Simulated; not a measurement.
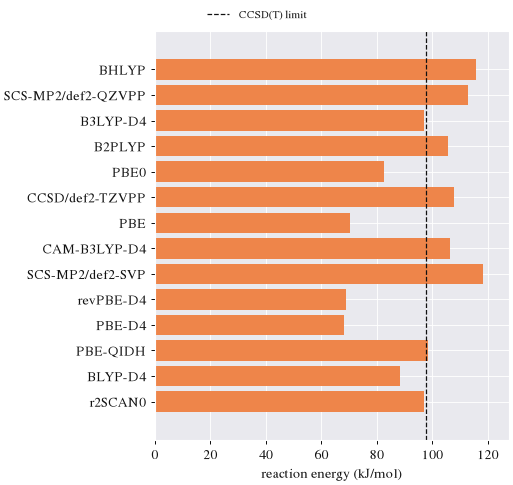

Electronic reaction energy of Si₂H₅OF (O[SiH](F)[SiH3]) + CdSiH₄O₂ ([OH][Cd][O][SiH3]) → Si₃H₇OF (O[SiH](F)[SiH2][SiH3]) + CdH₂O₂ ([OH][Cd][OH]) (SMILES in brackets) at several levels (functionals in def2-TZVPP unless a basis is named), isolated molecules at PBE0-D4 triple-zeta geometries, minima by their frequencies, no zero-point or thermal terms. The line is frozen-core CCSD(T) at the basis limit (MP2 extrapolated from triple and quadruple zeta, plus CCSD(T) less MP2 in a smaller set). B2PLYP and PBE-QIDH hold a correlation term that converges slowly with the basis, so part of the distance to the limit is basis error. No dispersion term is added to BHLYP, B2PLYP, PBE0, PBE, PBE-QIDH and r2SCAN0. The distance of SCS-MP2/def2-QZVPP, CCSD/def2-TZVPP and SCS-MP2/def2-SVP to the limit includes basis error. Core potentials past Kr. The limit lies 5.1 kJ/mol from CCSD(T)/def2-TZVPP, so the line itself is uncertain by a part of that.

### Which level comes closest to the line (CCSD(T) limit), and which misses most?

Closest PBE-QIDH (98.4 kJ/mol), against 97.9 kJ/mol; farthest PBE-D4 (68.4 kJ/mol).

### What range do the values span, the line included?

From 68.4 kJ/mol (PBE-D4) to 118.3 kJ/mol (SCS-MP2/def2-SVP).

Note: outer-core shells are correlated without core-valence functions, which makes the correlated values less sure; one conformer of each flexible molecule.
